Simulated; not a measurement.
# Single-point calculation, with input and output: InGa3N4

- system: InGa3N4 (Cm, 8 atoms in the cell)
- method: DFT, r2SCAN, plane waves, PAW

The structure was built on a prototype by a generator; it need not be a known phase. The run did not end well. The geometry comes from this level: r2SCAN.

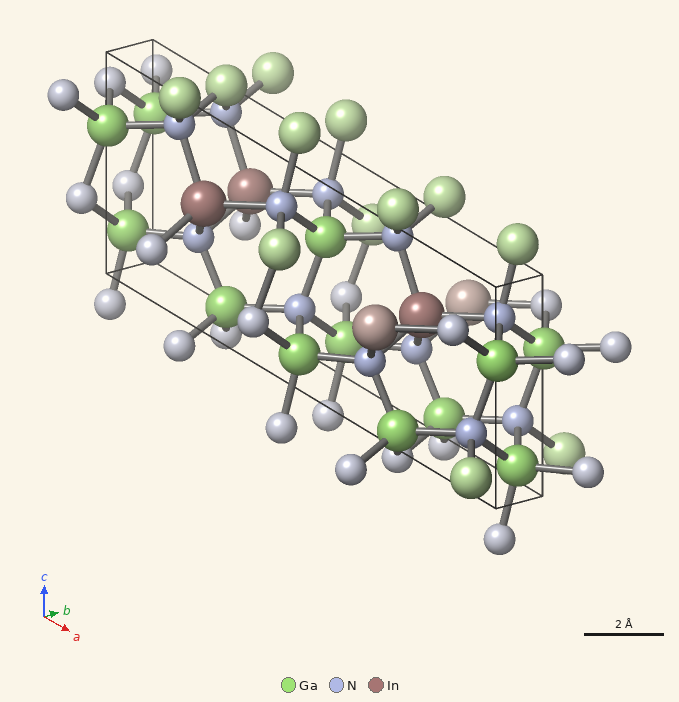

**Figure 1.** The input geometry (ball-and-stick view of the cell 2 times as large as that of the calculation, set on its symmetry axes, seen at an oblique angle; neighbours outside the cell are drawn fainter). An atom can appear more than once, as a periodic image. Near neighbours in the periodic cell (some may lie outside the picture): Ga has 4 N at 1.92 to 2.02 Å; N has 3 Ga at 1.96 to 1.97 Å and 1 In at 2.12 to 2.13 Å; N has 4 Ga at 2.00 to 2.02 Å; In has 4 N at 2.09 to 2.13 Å; N has 2 Ga at 1.92 to 1.93 Å and 2 In at 2.09 Å.

Outcome

| quantity | value |
| --- | --- |
| outcome | stopped at the time limit |
| space group (tolerance 0.01 Å) | Cm (8) |
| hardware | 4 threads of Arm Neoverse V1, 24 GiB of memory available, shared host |
| wall time | 4.6 min (CPU time 18 min) |
| peak memory | 3.6 GiB |

The run was cut off by its time limit, so the output is incomplete.

Input file
```yaml
crystal:
  lattice:
    - [6.0315617619, -1.6331073453, -0.0010042014]
    - [6.0315617619, 1.6331073453, -0.0010042014]
    - [-2.6488181678, 0.0, 5.0259199159]
  atoms:
    - { symbol: Ga, position: [-0.0044364667, -0.0044364667, 0.3278184434] }
    - { symbol: Ga, position: [0.2516824786, 0.2516824786, 0.915365083] }
    - { symbol: "N", position: [0.8122960329, 0.8122960329, 0.1272487567] }
    - { symbol: "N", position: [0.0633054791, 0.0633054791, 0.7265971838] }
    - { symbol: Ga, position: [0.5038387145, 0.5038387145, 0.8379549528] }
    - { symbol: In, position: [0.74974909, 0.74974909, 0.419138362] }
    - { symbol: "N", position: [0.3232206501, 0.3232206501, 0.6764482319] }
    - { symbol: "N", position: [0.5503440216, 0.5503440216, 0.2194289865] }
kpoints:
  mp_grid: { grid: [6, 6, 4] }
hamiltonian:
  xc: r2scan
scf:
  occupations: { method: fixed }
dielectric: {}
```

Command:
```bash
dft run input.yaml --threads 4 --pin off --max-ram 6451MiB --backend cpu --events-out ev --progress --plain --runs-dir out
```

The program's output
```
Engine: dft, aarch64-unknown-linux-gnu
Pseudopotentials: kind: paw
Pseudopotential: Ga, paw, valence charge 13, recommended cutoff 500 eV (meta_gga), Ga.paw
Pseudopotential: N, paw, valence charge 5, recommended cutoff 500 eV (meta_gga), N.paw
Pseudopotential: In, paw, valence charge 13, recommended cutoff 500 eV (meta_gga), In.paw
Functional definition: r2SCAN
  parameter k0 = 0.174
  parameter k1 = 0.065
  parameter a1 = 4.9479
  exchange = r2scan_x(k0 = k0, k1 = k1, a1 = a1)
  correlation = r2scan_c
Crystal: 8 atoms, lattice volume = 99.004 Å³
Basis set: ecut = 500 eV, 2499 PW (Γ), exchange–correlation on 192×192×180 points (64 copies of the dense FFT grid, shifted against one another)
Bands: 44, of which v1, the nominal top of the filled ones, is band 36 counted from 1 (35 counted from 0)
Symmetry: 2 space group operations
k-points: 76 of 144 (irreducible under 1 space group operation, time reversal used)
Non-local potential: Ga, projectors of the file, l = 0: 2, l = 1: 2, l = 2: 3, l = 3: 1
Non-local potential: N, projectors of the file, l = 0: 2, l = 1: 2, l = 2: 1
Non-local potential: In, projectors of the file, l = 0: 2, l = 1: 2, l = 2: 2, l = 3: 2
PAW form: soft (Blöchl's): semilocal exchange-correlation on the pseudo side does not see the compensation charge
PAW frozen core: Ga, regenerated for the run's functional (the file was generated under x = pbe(κ = 0.804, μ = 0.2195149727645171), c = pbe(β = 0.06672455060314922))
PAW frozen core: N, regenerated for the run's functional (the file was generated under x = pbe(κ = 0.804, μ = 0.2195149727645171), c = pbe(β = 0.06672455060314922))
PAW frozen core: In, regenerated for the run's functional (the file was generated under x = pbe(κ = 0.804, μ = 0.2195149727645171), c = pbe(β = 0.06672455060314922))
PAW one-centre angular grid: Ga, 590 points (default); XC on 160 Gauss nodes
PAW one-centre angular grid: N, 302 points (default); XC on 160 Gauss nodes
PAW one-centre angular grid: In, 590 points (default); XC on 289 of its mesh's 2783 points in the sphere
Initial density: superposition of atomic densities (neutral atoms: chi_scale 0, normalization atom), corrected by the library's trained network
Initial wavefunctions: pseudopotential atomic-orbital guess
Functional: x = r2scan, c = r2scan; τ floored in thin density (d = 2e-4 eV/Å³)
SCF iter   1: F=—  HF=-18525.429638 eV  |F-HF|=—  |Δ(HF+E_count)|=         —  Δρ=1.16e-2  dr2=5.61e-2  dr2_τ=3.52e-1  ethr=1.77e-3  ⟨swp⟩=4.8  Hψ=10720  notcnv=0  defer=439
preconditioner: auto → Resta (q_TF=auto, 2.587 Å⁻¹)  ε∞=4.4  [insulator: Δε(μ)=1.370 eV  Ē_g=17.049 eV  n_scr=34 (ndim 8)  ℏωp=31.7 eV  f_vac=0.009  ε∞_Penn≈4.4]
SCF iter   2: F=—  HF=-18525.545516 eV  |F-HF|=—  |Δ(HF+E_count)|=   1.16e-1  Δρ=5.61e-3  dr2=1.95e-2  dr2_τ=6.62e-4  ethr=7.79e-5  ⟨swp⟩=3.0  Hψ=7002  notcnv=0  defer=456
SCF iter   3: F=—  HF=-18525.544277 eV  |F-HF|=—  |Δ(HF+E_count)|=   1.24e-3  Δρ=3.29e-3  dr2=4.69e-3  dr2_τ=2.08e-4  ethr=2.71e-5  ⟨swp⟩=3.0  Hψ=5819  notcnv=0  defer=456
SCF iter   4: F=—  HF=-18525.544345 eV  |F-HF|=—  |Δ(HF+E_count)|=   6.83e-5  Δρ=3.09e-4  dr2=5.96e-5  dr2_τ=1.54e-5  ethr=6.51e-6  ⟨swp⟩=3.0  Hψ=5994  notcnv=0  defer=456
SCF iter   5: F=—  HF=-18525.544397 eV  |F-HF|=—  |Δ(HF+E_count)|=   5.14e-5  Δρ=1.16e-4  dr2=8.53e-6  dr2_τ=7.62e-7  ethr=8.27e-8  ⟨swp⟩=2.3  Hψ=5697  notcnv=0  defer=438
SCF iter   6: F=—  HF=-18525.544407 eV  |F-HF|=—  |Δ(HF+E_count)|=   9.82e-6  Δρ=4.65e-5  dr2=2.35e-6  dr2_τ=3.34e-7  ethr=1.18e-8  ⟨swp⟩=2.0  Hψ=5822  notcnv=0  defer=254
SCF iter   7: F=—  HF=-18525.544387 eV  |F-HF|=—  |Δ(HF+E_count)|=   1.98e-5  Δρ=1.08e-5  dr2=9.88e-8  dr2_τ=1.03e-8  ethr=3.26e-9  ⟨swp⟩=2.5  Hψ=5983  notcnv=0  defer=238
SCF iter   8: F=—  HF=-18525.544387 eV  |F-HF|=—  |Δ(HF+E_count)|=   7.00e-8  Δρ=4.33e-6  dr2=2.08e-8  dr2_τ=1.22e-9  ethr=1.37e-10  ⟨swp⟩=2.0  Hψ=5786  notcnv=0  defer=238
SCF iter   9: F=—  HF=-18525.544387 eV  |F-HF|=—  |Δ(HF+E_count)|=   1.46e-9  Δρ=1.46e-6  dr2=1.80e-9  dr2_τ=1.27e-10  ethr=2.90e-11  ⟨swp⟩=2.0  Hψ=5774  notcnv=0  defer=238
SCF iter  10: F=—  HF=-18525.544387 eV  |F-HF|=—  |Δ(HF+E_count)|=  1.46e-10  Δρ=7.35e-7  dr2=4.16e-10  dr2_τ=3.76e-11  ethr=2.51e-12  ⟨swp⟩=2.0  Hψ=5841  notcnv=0  defer=238
SCF iter  11: F=-18525.544387 eV  HF=-18525.544387 eV  |F-HF|=1.46e-11  |Δ(HF+E_count)|=  2.62e-10  Δρ=2.44e-7  dr2=5.06e-11  dr2_τ=3.71e-12  ethr=1.00e-12  ⟨swp⟩=10.1  Hψ=13730  notcnv=0
SCF 1 converged in 11 iterations: F = -18525.544387 eV  dr2 = 5.06e-11
  greatest PAW one-centre occupation: 0.995 electrons in one spin orbital (limit 2), on the Ga atom at site 1 (counted from 0), in its partial waves of l = 2
NSCF: frozen V_eff on 3 k-points
DFPT response loops at Γ: preconditioner auto → Resta (q_TF=auto, 2.587 Å⁻¹)  ε∞=6.6 (no band partly filled); β = 1.00, the filter's whole step (`scf.mixing.beta` (0.50) is not read by the response loops at its default; to damp them type it under 1.00, their step now; it binds the ground state too); Broyden in place of MSR1
── the response to a field inside a basis, on 12×12×8 k-points: an SCF that follows is theirs, and a resumed run solves both again ──
Bands: 37, of which v1, the nominal top of the filled ones, is band 36 counted from 1 (35 counted from 0)
k-points: 312
Initial density: handed on by an earlier stage of this run
Initial wavefunctions: pseudopotential atomic-orbital guess (no wavefunctions were taken with the density)
Eigensolver: Dense (312 Hₖ)
SCF iter   1: F=—  HF=-18525.357806 eV  |F-HF|=—  |Δ(HF+E_count)|=         —  Δρ=5.40e-4  dr2=7.43e-5  dr2_τ=6.25e-5  ethr=1.00e-1
preconditioner: auto → Resta (q_TF=auto, 2.587 Å⁻¹)  ε∞=5.8  [insulator: Δε(μ)=1.440 eV  Ē_g=14.443 eV  n_scr=34 (ndim 8)  ℏωp=31.7 eV  f_vac=0.010  ε∞_Penn≈5.8]
SCF iter   2: F=—  HF=-18525.357909 eV  |F-HF|=—  |Δ(HF+E_count)|=   1.03e-4  Δρ=3.09e-4  dr2=2.41e-5  dr2_τ=7.36e-6  ethr=1.03e-7
SCF iter   3: F=—  HF=-18525.357939 eV  |F-HF|=—  |Δ(HF+E_count)|=   3.01e-5  Δρ=1.42e-4  dr2=6.11e-6  dr2_τ=1.40e-6  ethr=3.35e-8
SCF iter   4: F=—  HF=-18525.357946 eV  |F-HF|=—  |Δ(HF+E_count)|=   6.36e-6  Δρ=1.51e-5  dr2=2.04e-7  dr2_τ=1.89e-8  ethr=8.49e-9
SCF iter   5: F=-18525.357946 eV  HF=-18525.357946 eV  |F-HF|=7.31e-9  |Δ(HF+E_count)|=   1.12e-7  Δρ=5.92e-6  dr2=3.34e-8  dr2_τ=4.14e-9  ethr=2.84e-10
SCF 1 converged in 5 iterations: F = -18525.357946 eV  dr2 = 3.34e-8
```
